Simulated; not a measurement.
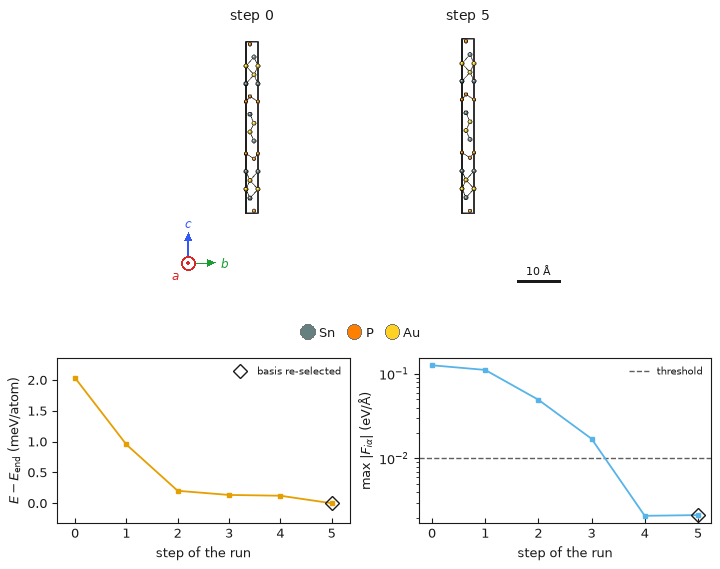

First and last geometry of a relaxation of crystalline SnPAu (built on the YOF-166 type type), with the history of the run. The picture is a ball-and-stick view of the conventional cell (3 times the calculation's cell), seen along the a axis. Lengths and directions refer to the drawn axes.

All numbers below come from DFT, r2SCAN+rVV10, plane waves, PAW. Set-up: plane-wave cutoff 500 eV; k-point mesh 8 × 8 × 8; occupations fermi dirac; smearing width 0.03 eV; no spin polarisation; cell and atoms relaxed; force threshold 0.01 eV/Å; at most 120 steps.

> Did the run converge, and what did it change?

It converged. The largest moves relative to the cell, 0.064 Å, are those of Sn atoms. Largest moves by element: Sn 0.064 Å, P 0.014 Å, Au 0.010 Å. The volume changes by +2.7 %, with a = b 3.283 → 3.298 Å (+0.5 %), c 40.672 → 41.382 Å (+1.7 %). Near-neighbour distances that change, for instance: Au–Au 2.805 → 2.824 Å, Au–Sn 2.851 → 2.844 Å. The space group stays R-3m (No. 166). Over 4 accepted moves (5 points after the start) the energy falls by 2.0 meV per atom. Largest force component: 0.13 eV/Å at the start, 0.0021 eV/Å at the end. The pressure goes from 0.91 to −0.01 GPa. The SCF was repeated once at an unchanged geometry on a basis and grid sized afresh for the cell, which shifted the energy by 0.1 meV per atom at most. The run took 2.7 min on 2 threads of Arm Neoverse V2, with other jobs on the host, peak memory 1 GiB.
